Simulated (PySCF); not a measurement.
# C$_{2}$H$_{10}$AsGaO (SMILES CO[CH2][GaH2-][AsH3+]): what the fields show

```xyz
15

C     1.5055    1.1972    0.7636
O     0.6693    0.1520    0.3274
C     1.0748   -0.4594   -0.9180
Ga   -0.2977   -1.9071   -0.5473
As   -2.1753    0.0474    0.0266
H     2.5349    0.8437    0.8913
H     1.1191    1.5416    1.7225
H     1.4999    2.0278    0.0470
H     2.1453   -0.7102   -0.8638
H     0.9491    0.2566   -1.7451
H    -1.0935   -2.7469   -1.6147
H    -0.2595   -2.4880    0.8975
H    -2.0921    0.5093    1.4367
H    -1.9242    1.4337   -0.4622
H    -3.6599    0.3106    0.0165
```

Geometry: GFN2-xTB.

Computed with PySCF 2.14.0, B3LYP/def2-SVPD, SCF density, gas phase.

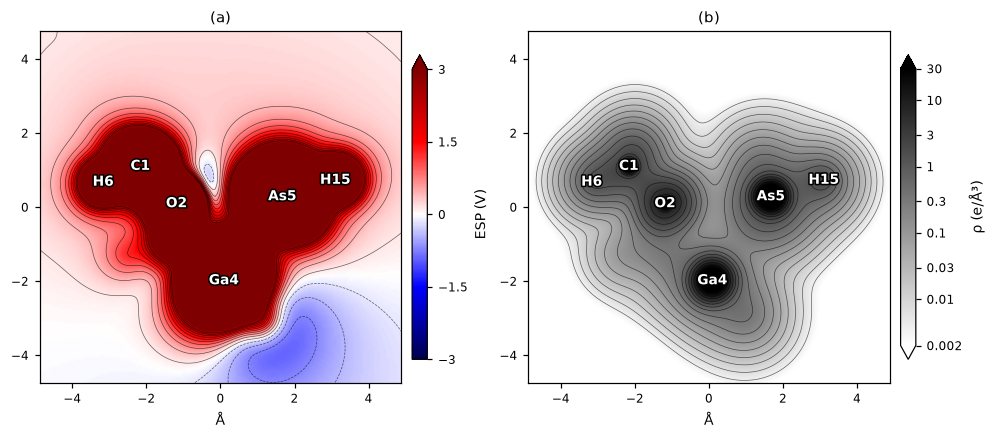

Figure 1. (a) electrostatic potential; (b) electron density on the plane of atoms Ga4, As5 and H15.

> Describe what can be read from this map.

- Atoms in the plane: C, O, Ga, As and H.
- C–O (1.41 Å): ρ is about 2.1 e/Å³ halfway, with its minimum of 1.8 e/Å³ about 0.5 Å from C.
- Ga–As (2.77 Å): ρ at the midpoint is about 0.26 e/Å³, with its minimum of 0.22 e/Å³ about 1.2 Å from Ga.
- C–H (1.10 Å): ρ is about 2 e/Å³ halfway.
- As–H (1.51 Å): the density is about 1.2 e/Å³ at the midpoint.
- In this plane, outside the dense part of the molecule, the potential is most negative (−0.9 V) near H11, which lies off the plane.

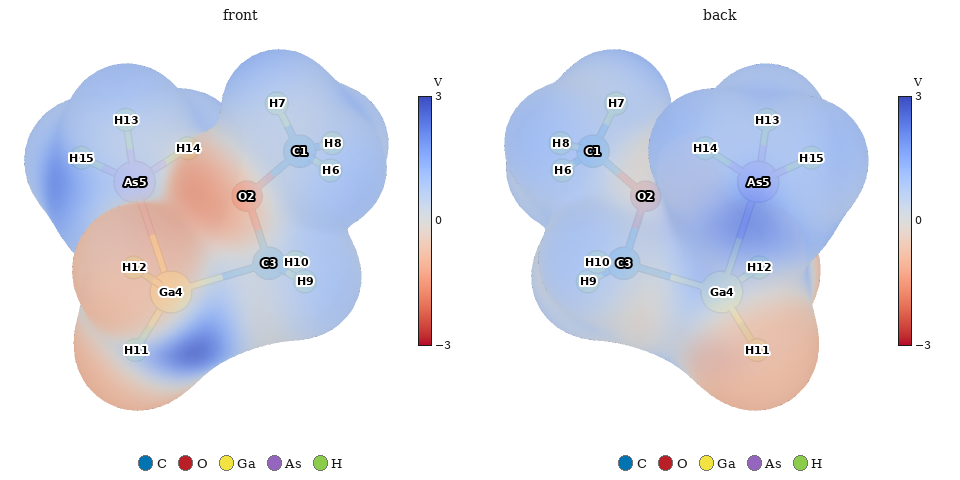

Figure 2. The molecular electrostatic potential painted on the density surface at 0.004 e/bohr³, seen from the front and from behind; red is negative and blue positive.

> Where is the surface potential most negative and most positive?

The most negative region (about −1.3 V, or −30 kcal/mol for a unit charge) lies over O2, the most positive (about +2.1 V, or +48 kcal/mol for a unit charge) over Ga4. O2 is a likely acceptor of a hydrogen bond.

Timing: the TDDFT B3LYP/def2-SVPD run behind this (15 atoms in its input) took 48 s on one thread of Arm Neoverse V1, with a peak memory of 1 GiB. The host was shared with other jobs.
